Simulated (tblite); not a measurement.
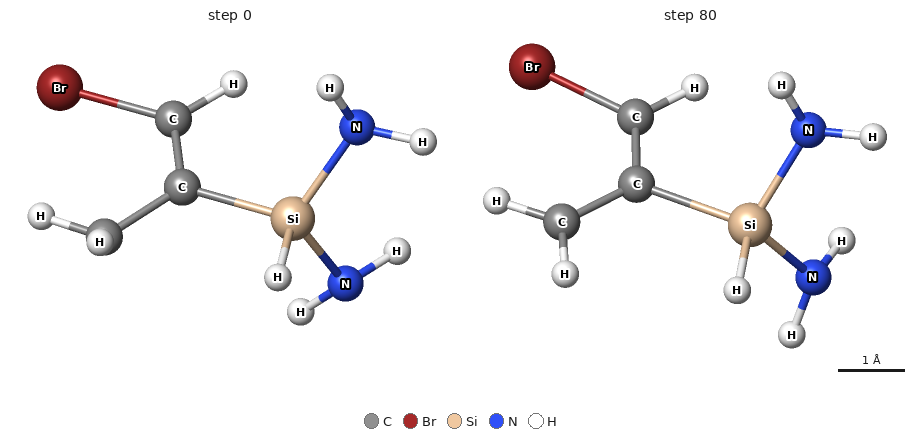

The structure of C3H8BrN2Si (multiplicity 2) before (left) and after (right) a relaxation, at one scale.

A ball-and-stick model, seen at a tilt.

The calculation used GFN2-xTB geometry optimisation, gas phase in tblite. 

Question: Describe what moved and what it gained.

Answer: An H atom moves most after the best rigid fit: 0.68 Å. By element the largest moves are H 0.68 Å, Br 0.37 Å, C 0.27 Å, N 0.18 Å, Si 0.11 Å. Among the contacts that change: C–C 1.479 → 1.367 Å, N–Si 1.787 → 1.723 Å, C–Si 1.852 → 1.910 Å, H–N 1.046 → 1.007 Å. Among the angles between lasting bonds that change: Br–C–H 122.5° → 112.8°, C–Si–N 108.0° → 117.0°, N–Si–H 110.4° → 119.3°. Among other motions, groups turn about N–Si by about 35°. The energy falls by 1.027 eV in 80 geometry steps. Cost: 0.59 s on 1 thread of Arm Neoverse V1, on a shared host.
